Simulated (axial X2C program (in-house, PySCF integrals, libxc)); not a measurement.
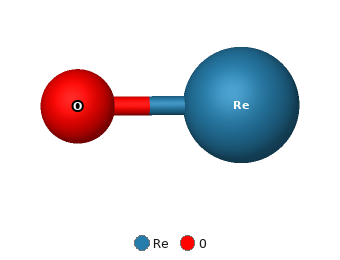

Fig. 1: The molecule at the reference distance of 1.727 Å.

# Run report: ReO, relativistic diatomic calculation

- system: ReO, single determinant with Ω = 5/2.
- method: HF, two-component X2C with atomic mean-field Coulomb and Gaunt terms, Re dyall-cv3z, O dyall-av3z (cores contracted) (axial X2C program (in-house, PySCF integrals, libxc))

## Output
```
two-component X2C + atomic mean field  HF
basis functions 239  fitting functions 1175  grid points 5080
iter        total energy     max residual
   1     -16762.553060944     9.68e-01
   2     -16762.603951696     1.67e-02
   3     -16762.606488385     1.41e-02
   4     -16762.609593563     3.82e-03
   5     -16762.610279505     3.20e-03
   6     -16762.610618773     2.77e-03
   7     -16762.611115196     2.37e-03
   8     -16762.611513795     1.68e-03
   9     -16762.611811709     9.50e-04
  10     -16762.611957467     4.59e-04
  11     -16762.612021794     2.79e-04
  12     -16762.612044241     1.87e-04
  13     -16762.612053083     1.29e-04
  14     -16762.612057877     9.97e-05
  15     -16762.612059451     8.03e-05
  16     -16762.612060182     5.64e-05
  17     -16762.612060517     2.88e-05
  18     -16762.612060593     1.27e-05
  19     -16762.612060604     6.32e-06
  20     -16762.612060606     3.77e-06
  21     -16762.612060607     2.47e-06
converged
one-electron -23352.56768305  Coulomb 6760.53888095  exact exchange -339.73664148  xc functional 0.00000000  nuclear repulsion 183.84848092  atomic mean-field constant -14.69509795
correlated 13  virtual 313  natural virtual 90  E(MP2) -0.416842559  MP2 remainder -0.021762428
iter   CCSD correlation   residual
   1     -0.356960312   2.43e-01
   2     -0.376732921   1.56e-01
   3     -0.381541752   3.40e-02
   4     -0.382562918   1.59e-02
   5     -0.382916386   6.52e-03
   6     -0.382930626   2.88e-03
   7     -0.382933940   1.36e-03
   8     -0.382957179   5.08e-04
   9     -0.382959607   2.86e-04
  10     -0.382953098   1.61e-04
  11     -0.382957937   7.70e-05
  12     -0.382957128   2.78e-05
  13     -0.382957079   1.32e-05
  14     -0.382956787   6.14e-06
  15     -0.382956725   2.89e-06
  16     -0.382956707   1.32e-06
(T) -0.021163095209348757  T1 0.0464  D1 0.0801  max T2 0.056
```

## The points of the curve

| R (Å) | E (hartree) | dipole (D; origin at the first atom, positive when the second is positive) | highest filled (eV) | lowest empty (eV) |
| --- | --- | --- | --- | --- |
| 1.623 | −16762.603213 | −3.51 | −9.20 | 0.00 |
| 1.675 | −16762.610548 | −4.07 | −9.39 | −0.08 |
| 1.727 | −16762.612061 | −4.52 | −9.56 | −0.14 |
| 1.787 | −16762.609200 | −4.57 | −9.72 | −0.13 |
| 1.848 | −16762.606359 | −3.83 | −9.74 | −0.01 |

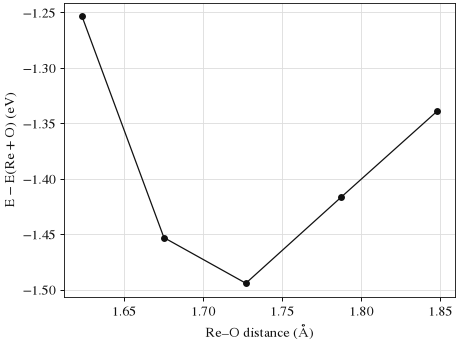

Fig. 2: Energy at 5 bond lengths, for one set of occupations held fixed; the line joins the points. The lowest point is at 1.73 Å; the points are too few or too rough near it for spectroscopic constants. The lowest point lies 1.49 eV below Re + O.

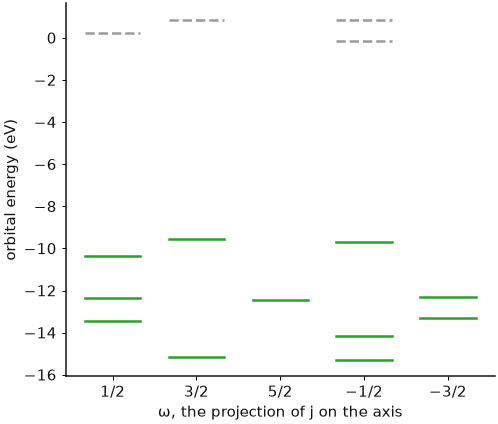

Fig. 3: Orbital energies near the frontier at 1.73 Å, filled (solid) and empty (dashed). The highest filled spinor (3/2; 40 % Re d, 37 % O p) lies at −9.56 eV, the lowest empty one (−1/2; 73 % Re s, 16 % Re p) at −0.14 eV.

## The input
```
{"zs": [75, 8], "q": 0, "bas": ["dyall-cv3z", "dyall-av3z"], "levels": ["PBE0", "HF", "BLYP"], "cc": true, "r0": 1.76, "thr": -2.0, "nmax": 90, "npts": 10, "nst": 2, "ntry": 6}
```

The line is the task of a batch: nuclear charges, charge, bases, the levels to run, a first guess of the distance and further settings. This report covers HF with spin-orbit coupling. The log is that of the reference distance 1.727 Å.

The run was one of a batch that the task file lists, launched with:
```bash
python <driver script> task.json out
```

## Summary

| quantity | value |
| --- | --- |
| outcome | converged |
| hardware | 1 thread of Arm Neoverse V1, 24 GiB of memory available, shared host |
| wall time | 8.8 s |

## Notes

Hartree–Fock lacks correlation, so it usually binds too weakly. Limits: curve is not smooth near the minimum; 5 of the 10 points asked for were kept.
